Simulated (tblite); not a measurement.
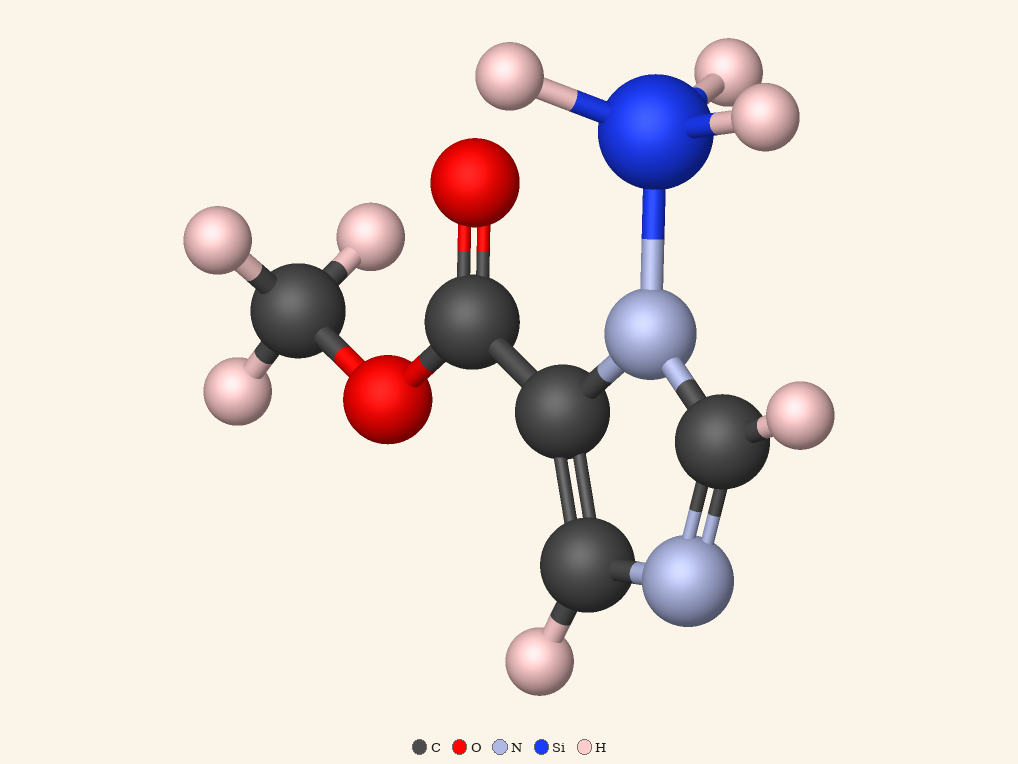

(Drawn from a calculation with tblite.)

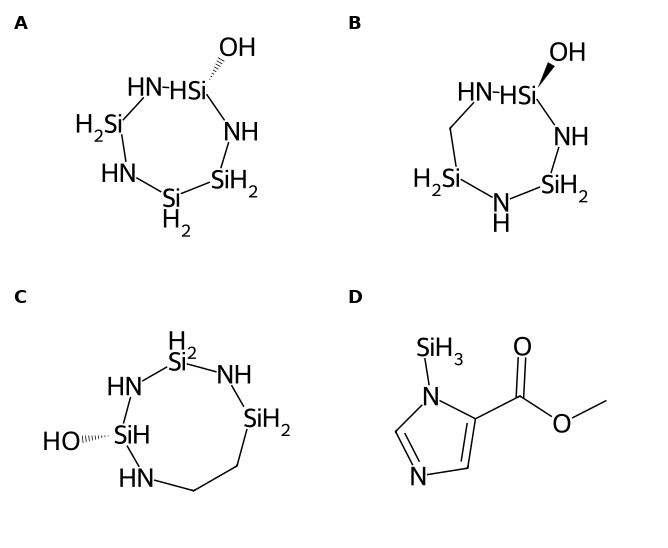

Question: Which structural formula matches the 3D model?

Answer: D, `COC(=O)c1cncn1[SiH3]`.

Cost: 4 timed runs behind this (inputs of 18 to 22 atoms) took 0.65 to 1.4 s of wall time each, on one thread of Arm Neoverse V1 or Arm Neoverse V2. The hosts were shared, so the times are rough.
